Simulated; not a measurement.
# BFH5N: reaction (ligand exchange)

How high is the barrier for the reaction (ligand exchange)? Relax the two ends, then run a nudged elastic band between them. Meant to form: B1–H7, H8–F2; to break: B1–F2, H8–H7. The start is a guess near the saddle point, from which both ends are pulled out.

Program: an electronic-structure code. Level of theory: RKS B3LYP/def2-SVP. These are calculated values, not measurements.

## 1. The system as given

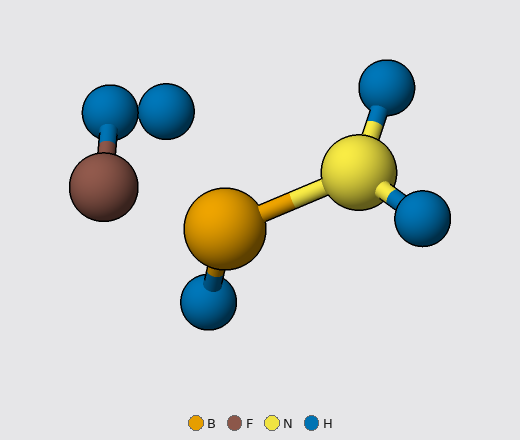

Start, viewed from a chosen angle; boron amber, fluorine brown, nitrogen yellow, hydrogen blue.

Coordinates:

```xyz
8

B     0.0000    0.0000    0.0000
F     0.0000    0.0000    1.6700
N     1.3423    0.0000   -0.7750
H     1.8089   -0.9179   -1.0268
H     1.7937    0.9179   -1.0532
H    -1.0305    0.0000   -0.5950
H     0.0668    1.4124    0.4698
H     0.0526    1.1131    1.3144
```

## 2. Pulling towards end A

Springs on the bonds that form and break draw the guess towards this end; the thresholds are loose.

input.yaml

```yaml
crystal:
  periodic: [false, false, false]
  atoms:
    - { symbol: B, position_ang: [0.0, 0.0, 0.0] }
    - { symbol: F, position_ang: [0.0, 0.0, 1.67] }
    - { symbol: "N", position_ang: [1.3423, 0.0, -0.775] }
    - { symbol: H, position_ang: [1.8089, -0.9179, -1.0268] }
    - { symbol: H, position_ang: [1.7937, 0.9179, -1.0532] }
    - { symbol: H, position_ang: [-1.0305, 0.0, -0.595] }
    - { symbol: H, position_ang: [0.0668, 1.4124, 0.4698] }
    - { symbol: H, position_ang: [0.0526, 1.1131, 1.3144] }
basis:
  gaussian: { orbitals: def2-SVP }
hamiltonian:
  xc: b3lyp
relax:
  f_tol: 0.15
  max_steps: 25
  restrain:
    - { distance: [0, 6], at: 2.39, k: 30.0 }
    - { distance: [7, 1], at: 2.12, k: 30.0 }
    - { distance: [0, 1], at: 1.32, k: 30.0 }
    - { distance: [7, 6], at: 0.66, k: 30.0 }
output:
  orbitals: {}
```

Launch:

```bash
dft run input.yaml --threads 1 --pin off --max-ram 2048MiB --backend cpu --events-out ev --progress --plain --runs-dir out
```

Standard output:

```text
Warning: RAYON_NUM_THREADS=1 ignored (pool sized by the plan → 1); use --threads N
The last accepted step is kept in <dir> (removed where the run ends without a failure and the disk answers)
Engine: dft, x86_64-unknown-linux-gnu
Functional definition: B3LYP
  parameter a0 = 0.2
  parameter ax = 0.72
  parameter ac = 0.81
  exchange = (1 - a0 - ax)*slater_x + ax*b88_x + a0*exact_x
  correlation = (1 - ac)*vwn_rpa_c + ac*lyp_c
744 factors; integrals over basis functions are off by at most 4.2e-4 eV
mean field evaluation 1: about -4953.5234 eV, gradient 5.3e1 eV
mean field evaluation 2: about -4943.3459 eV, gradient 8.3e1 eV
mean field evaluation 4: about -4958.9945 eV, gradient 5.5e0 eV
mean field evaluation 8: about -4959.0422 eV, gradient 2.9e-1 eV
mean field -4959.04249578 eV, -182.2414503603 hartree, gradient 4.7e-5 eV, S^2 0.000000; 0 other end points of the search recorded, 0 dependent functions left out
the calculation of the forces begins
reference -4959.04270682 eV, -182.2414581157 hartree; 13, 13 occupied and 54, 54 virtual orbitals, 744 factors
relax step   1: F+E_penalty+E_count = -4959.04249578 eV  Δ(F+E_penalty+E_count) = +0.000e0 eV  max|allowed force component| = 3.649e0 eV/Å  E_restraint = 28.37056631 eV  max|allowed force component, restraints' pulls added| = 3.023e1 eV/Å  Δτ_max = 0.0000 Å  (24 SCF iters, accepted)
  distance B 0 - H 6 = 1.4900 Å
  distance H 7 - F 1 = 1.1697 Å
  distance B 0 - F 1 = 1.6700 Å
  distance H 7 - H 6 = 0.8962 Å
these checks for a lower state are left out or cut short: starts, cluster_reference, orbital_swaps, neighbouring_geometries, increment
744 factors; integrals over basis functions are off by at most 6.4e-4 eV
mean field evaluation 16: about -4958.6809 eV, gradient 1.5e1 eV
mean field -4959.81281762 eV, -182.2697591656 hartree, gradient 2.0e-5 eV, S^2 0.000000; 0 other end points of the search recorded, 0 dependent functions left out
the calculation of the forces begins
reference -4959.81302638 eV, -182.2697668374 hartree; 13, 13 occupied and 54, 54 virtual orbitals, 744 factors
relax step   2: F+E_penalty+E_count = -4959.81281762 eV  Δ(F+E_penalty+E_count) = -7.703e-1 eV  max|allowed force component| = 2.902e0 eV/Å  E_restraint = 13.52439160 eV  max|allowed force component, restraints' pulls added| = 2.210e1 eV/Å  Δτ_max = 0.1948 Å  (32 SCF iters, accepted)
  distance B 0 - H 6 = 1.7923 Å
  distance H 7 - F 1 = 1.4529 Å
  distance B 0 - F 1 = 1.6074 Å
  distance H 7 - H 6 = 0.7895 Å
these checks for a lower state are left out or cut short: starts, cluster_reference, orbital_swaps, neighbouring_geometries, increment
744 factors; integrals over basis functions are off by at most 6.8e-4 eV
mean field -4960.65858773 eV, -182.3008406439 hartree, gradient 3.2e-5 eV, S^2 0.000000; 0 other end points of the search recorded, 0 dependent functions left out
the calculation of the forces begins
reference -4960.65879734 eV, -182.3008483470 hartree; 13, 13 occupied and 54, 54 virtual orbitals, 744 factors
relax step   3: F+E_penalty+E_count = -4960.65858773 eV  Δ(F+E_penalty+E_count) = -8.458e-1 eV  max|allowed force component| = 3.499e0 eV/Å  E_restraint = 3.70190160 eV  max|allowed force component, restraints' pulls added| = 1.131e1 eV/Å  Δτ_max = 0.1950 Å  (30 SCF iters, accepted)
  distance B 0 - H 6 = 2.0587 Å
  distance H 7 - F 1 = 1.7885 Å
  distance B 0 - F 1 = 1.4816 Å
  distance H 7 - H 6 = 0.6927 Å
these checks for a lower state are left out or cut short: starts, cluster_reference, orbital_swaps, neighbouring_geometries, increment
744 factors; integrals over basis functions are off by at most 4.7e-4 eV
mean field evaluation 32: about -4961.4201 eV, gradient 3.7e-1 eV
mean field -4961.42067244 eV, -182.3288467404 hartree, gradient 2.6e-5 eV, S^2 0.000000; 0 other end points of the search recorded, 0 dependent functions left out
the calculation of the forces begins
reference -4961.42088472 eV, -182.3288545417 hartree; 13, 13 occupied and 54, 54 virtual orbitals, 744 factors
relax step   4: F+E_penalty+E_count = -4961.42067244 eV  Δ(F+E_penalty+E_count) = -7.621e-1 eV  max|allowed force component| = 2.641e0 eV/Å  E_restraint = 0.32865054 eV  max|allowed force component, restraints' pulls added| = 4.441e0 eV/Å  Δτ_max = 0.1947 Å  (28 SCF iters, accepted)
  distance B 0 - H 6 = 2.2708 Å
  distance H 7 - F 1 = 2.0469 Å
  distance B 0 - F 1 = 1.3462 Å
  distance H 7 - H 6 = 0.7008 Å
these checks for a lower state are left out or cut short: starts, cluster_reference, orbital_swaps, neighbouring_geometries, increment
744 factors; integrals over basis functions are off by at most 4.8e-4 eV
mean field -4961.93691658 eV, -182.3478183626 hartree, gradient 3.0e-5 eV, S^2 0.000000; 0 other end points of the search recorded, 0 dependent functions left out
the calculation of the forces begins
reference -4961.93712684 eV, -182.3478260895 hartree; 13, 13 occupied and 54, 54 virtual orbitals, 744 factors
relax step   5: F+E_penalty+E_count = -4961.93691658 eV  Δ(F+E_penalty+E_count) = -5.162e-1 eV  max|allowed force component| = 1.425e0 eV/Å  E_restraint = 0.11938804 eV  max|allowed force component, restraints' pulls added| = 1.421e0 eV/Å  Δτ_max = 0.1942 Å  (28 SCF iters, accepted)
  distance B 0 - H 6 = 2.3590 Å
  distance H 7 - F 1 = 2.1556 Å
  distance B 0 - F 1 = 1.3289 Å
  distance H 7 - H 6 = 0.7352 Å
these checks for a lower state are left out or cut short: starts, cluster_reference, orbital_swaps, neighbouring_geometries, increment
744 factors; integrals over basis functions are off by at most 4.9e-4 eV
mean field -4962.13713572 eV, -182.3551762802 hartree, gradient 7.6e-6 eV, S^2 0.000000; 0 other end points of the search recorded, 0 dependent functions left out
the calculation of the forces begins
reference -4962.13734839 eV, -182.3551840959 hartree; 13, 13 occupied and 54, 54 virtual orbitals, 744 factors
relax step   6: F+E_penalty+E_count = -4962.13713572 eV  Δ(F+E_penalty+E_count) = -2.002e-1 eV  max|allowed force component| = 1.435e0 eV/Å  E_restraint = 0.12959369 eV  max|allowed force component, restraints' pulls added| = 1.257e0 eV/Å  Δτ_max = 0.1929 Å  (27 SCF iters, accepted)
  distance B 0 - H 6 = 2.4111 Å
  distance H 7 - F 1 = 2.1815 Å
  distance B 0 - F 1 = 1.3191 Å
  distance H 7 - H 6 = 0.7264 Å
these checks for a lower state are left out or cut short: starts, cluster_reference, orbital_swaps, neighbouring_geometries, increment
744 factors; integrals over basis functions are off by at most 4.8e-4 eV
mean field -4962.41009430 eV, -182.3652073231 hartree, gradient 5.6e-6 eV, S^2 0.000000; 0 other end points of the search recorded, 0 dependent functions left out
the calculation of the forces begins
reference -4962.41030409 eV, -182.3652150328 hartree; 13, 13 occupied and 54, 54 virtual orbitals, 744 factors
relax step   7: F+E_penalty+E_count = -4962.41009430 eV  Δ(F+E_penalty+E_count) = -2.730e-1 eV  max|allowed force component| = 1.336e0 eV/Å  E_restraint = 0.08776054 eV  max|allowed force component, restraints' pulls added| = 1.336e0 eV/Å  Δτ_max = 0.1948 Å  (27 SCF iters, accepted)
  distance B 0 - H 6 = 2.4126 Å
  distance H 7 - F 1 = 2.1532 Å
  distance B 0 - F 1 = 1.3275 Å
  distance H 7 - H 6 = 0.7247 Å
these checks for a lower state are left out or cut short: starts, cluster_reference, orbital_swaps, neighbouring_geometries, increment
744 factors; integrals over basis functions are off by at most 4.7e-4 eV
mean field -4962.66790633 eV, -182.3746817406 hartree, gradient 7.0e-6 eV, S^2 0.000000; 0 other end points of the search recorded, 0 dependent functions left out
the calculation of the forces begins
reference -4962.66811437 eV, -182.3746893857 hartree; 13, 13 occupied and 54, 54 virtual orbitals, 744 factors
relax step   8: F+E_penalty+E_count = -4962.66790633 eV  Δ(F+E_penalty+E_count) = -2.578e-1 eV  max|allowed force component| = 1.200e0 eV/Å  E_restraint = 0.08409501 eV  max|allowed force component, restraints' pulls added| = 1.068e0 eV/Å  Δτ_max = 0.2000 Å  (27 SCF iters, accepted)
  distance B 0 - H 6 = 2.4133 Å
  distance H 7 - F 1 = 2.1513 Å
  distance B 0 - F 1 = 1.3300 Å
  distance H 7 - H 6 = 0.7231 Å
these checks for a lower state are left out or cut short: starts, cluster_reference, orbital_swaps, neighbouring_geometries, increment
744 factors; integrals over basis functions are off by at most 4.5e-4 eV
mean field evaluation 64: about -4962.5761 eV, gradient 8.5e0 eV
mean field -4962.82400912 eV, -182.3804184123 hartree, gradient 2.3e-5 eV, S^2 0.000000; 0 other end points of the search recorded, 0 dependent functions left out
the calculation of the forces begins
reference -4962.82421504 eV, -182.3804259796 hartree; 13, 13 occupied and 54, 54 virtual orbitals, 744 factors
relax step   9: F+E_penalty+E_count = -4962.82400912 eV  Δ(F+E_penalty+E_count) = -1.561e-1 eV  max|allowed force component| = 1.629e0 eV/Å  E_restraint = 0.05230493 eV  max|allowed force component, restraints' pulls added| = 8.538e-1 eV/Å  Δτ_max = 0.1960 Å  (26 SCF iters, accepted)
  distance B 0 - H 6 = 2.4053 Å
  distance H 7 - F 1 = 2.1415 Å
  distance B 0 - F 1 = 1.3325 Å
  distance H 7 - H 6 = 0.7113 Å
these checks for a lower state are left out or cut short: starts, cluster_reference, orbital_swaps, neighbouring_geometries, increment
744 factors; integrals over basis functions are off by at most 4.5e-4 eV
mean field -4962.93711568 eV, -182.3845750015 hartree, gradient 2.5e-5 eV, S^2 0.000000; 0 other end points of the search recorded, 0 dependent functions left out
the calculation of the forces begins
reference -4962.93732163 eV, -182.3845825703 hartree; 13, 13 occupied and 54, 54 virtual orbitals, 744 factors
relax step  10: F+E_penalty+E_count = -4962.93711568 eV  Δ(F+E_penalty+E_count) = -1.131e-1 eV  max|allowed force component| = 1.409e0 eV/Å  E_restraint = 0.05683431 eV  max|allowed force component, restraints' pulls added| = 2.955e-1 eV/Å  Δτ_max = 0.2000 Å  (25 SCF iters, accepted)
  distance B 0 - H 6 = 2.4016 Å
  distance H 7 - F 1 = 2.1360 Å
  distance B 0 - F 1 = 1.3349 Å
  distance H 7 - H 6 = 0.7163 Å
these checks for a lower state are left out or cut short: starts, cluster_reference, orbital_swaps, neighbouring_geometries, increment
744 factors; integrals over basis functions are off by at most 4.5e-4 eV
mean field -4962.95740255 eV, -182.3853205305 hartree, gradient 5.7e-5 eV, S^2 0.000000; 0 other end points of the search recorded, 0 dependent functions left out
the calculation of the forces begins
reference -4962.95760908 eV, -182.3853281202 hartree; 13, 13 occupied and 54, 54 virtual orbitals, 744 factors
relax step  11: F+E_penalty+E_count = -4962.95740255 eV  Δ(F+E_penalty+E_count) = -2.029e-2 eV  max|allowed force component| = 1.390e0 eV/Å  E_restraint = 0.05410453 eV  max|allowed force component, restraints' pulls added| = 8.299e-2 eV/Å  Δτ_max = 0.1023 Å  (23 SCF iters, accepted)
  distance B 0 - H 6 = 2.3998 Å
  distance H 7 - F 1 = 2.1297 Å
  distance B 0 - F 1 = 1.3347 Å
  distance H 7 - H 6 = 0.7166 Å
744 factors; integrals over basis functions are off by at most 4.5e-4 eV
mean field evaluation 96: about -4962.9574 eV, gradient 5.1e-5 eV
mean field -4962.95740255 eV, -182.3853205305 hartree, gradient 5.7e-5 eV, S^2 0.000000; 1 other end points of the search recorded, 0 dependent functions left out
the calculation of the forces begins
reference -4962.95760908 eV, -182.3853281202 hartree; 13, 13 occupied and 54, 54 virtual orbitals, 744 factors
Total energy: -4962.95760908 eV, -182.3853281202 hartree
Atom 0 at     0.054544    -0.153147    -0.114111 Å, force    -0.054240    -0.094273    -0.542645 eV/Å
Atom 1 at     0.015467    -0.599632     1.143137 Å, force    -0.017660    -0.437269     0.340804 eV/Å
Atom 2 at     1.272125    -0.143786    -0.794173 Å, force     0.021405     0.007519     0.056139 eV/Å
Atom 3 at     2.131860    -0.424427    -0.334233 Å, force     0.047530     0.010761    -0.082993 eV/Å
Atom 4 at     1.380903     0.181492    -1.746714 Å, force    -0.012017    -0.038323     0.047665 eV/Å
Atom 5 at    -0.970499     0.189935    -0.648784 Å, force     0.007335    -0.005208    -0.020069 eV/Å
Atom 6 at     0.130176     1.976893     0.988783 Å, force     0.274312     1.389685    -1.094958 eV/Å
Atom 7 at     0.019225     1.498172     1.510294 Å, force    -0.266667    -0.832892     1.296058 eV/Å
Dipole moment:     0.372805     0.080750    -0.331031 e Å
```

Run time: 12 s. Hardware: 1 thread of Intel Xeon 6975P-C (Granite Rapids), shared host; peak memory 0.15 GiB.

The steps of the relaxation:

| step | energy from step 1 (eV) | largest force component (eV/Å) |
| --- | --- | --- |
| 1 | 0.0000 | 3.6486 |
| 2 | -0.7703 | 2.9023 |
| 3 | -1.6161 | 3.4992 |
| 4 | -2.3782 | 2.6411 |
| 5 | -2.8944 | 1.4248 |
| 6 | -3.0946 | 1.4351 |
| 7 | -3.3676 | 1.3364 |
| 8 | -3.6254 | 1.2001 |
| 9 | -3.7815 | 1.6287 |
| 10 | -3.8946 | 1.4095 |
| 11 | -3.9149 | 1.3897 |

Step 1 is the start. Energies and forces in the table leave out the springs, which the log lists apart; the run stops on the force with the springs' pull added.

After: Bond lengths: B1–F2 1.335 Å, B1–N3 1.395 Å, N3–H4 1.015 Å, N3–H5 1.012 Å, B1–H6 1.206 Å, H7–H8 0.717 Å. Angles: F2–B1–N3 119.2°, F2–B1–H6 119.2°, N3–B1–H6 121.6°, B1–N3–H4 121.1°, B1–N3–H5 123.7°, H4–N3–H5 115.1°.

## 3. End point A

It starts where the restrained run ended.

input.yaml

```yaml
crystal:
  periodic: [false, false, false]
  atoms:
    - { symbol: B, position_ang: [0.054544, -0.153147, -0.114111] }
    - { symbol: F, position_ang: [0.015467, -0.599632, 1.143137] }
    - { symbol: "N", position_ang: [1.272125, -0.143786, -0.794173] }
    - { symbol: H, position_ang: [2.13186, -0.424427, -0.334233] }
    - { symbol: H, position_ang: [1.380903, 0.181492, -1.746714] }
    - { symbol: H, position_ang: [-0.970499, 0.189935, -0.648784] }
    - { symbol: H, position_ang: [0.130176, 1.976893, 0.988783] }
    - { symbol: H, position_ang: [0.019225, 1.498172, 1.510294] }
basis:
  gaussian: { orbitals: def2-SVP }
hamiltonian:
  xc: b3lyp
relax:
  f_tol: 0.03
  max_steps: 50
```

Launch:

```bash
dft run input.yaml --threads 1 --pin off --max-ram 2048MiB --backend cpu --events-out ev --progress --plain --runs-dir out
```

Standard output, cut to the lines that bear on the results:

```text
Warning: RAYON_NUM_THREADS=1 ignored (pool sized by the plan → 1); use --threads N
[...]
[... 1 set-up line as earlier in the session ...]
[...]
732 factors; integrals over basis functions are off by at most 4.4e-4 eV
[...]
mean field -4962.95738177 eV, -182.3853197668 hartree, gradient 5.1e-5 eV, S^2 0.000000; 0 other end points of the search recorded, 0 dependent functions left out
[...]
reference -4962.95758939 eV, -182.3853273965 hartree; 13, 13 occupied and 54, 54 virtual orbitals, 732 factors
[...]
relax step  19: F+E_penalty+E_count = -4963.17829083 eV  Δ(F+E_penalty+E_count) = -9.893e-4 eV  max|allowed force component| = 1.088e-1 eV/Å  Δτ_max = 0.0516 Å  (23 SCF iters, accepted)
[...]
relax step  25: F+E_penalty+E_count = -4963.18007144 eV  Δ(F+E_penalty+E_count) = +3.686e-4 eV  max|allowed force component| = 1.258e-1 eV/Å  Δτ_max = 0.0497 Å  (23 SCF iters, rejected (line search))
relax step  26: F+E_penalty+E_count = -4963.18082200 eV  Δ(F+E_penalty+E_count) = -3.820e-4 eV  max|allowed force component| = 6.400e-2 eV/Å  Δτ_max = 0.0248 Å  (24 SCF iters, accepted)
[...]
```

(Part 1 of 4 ends here.)
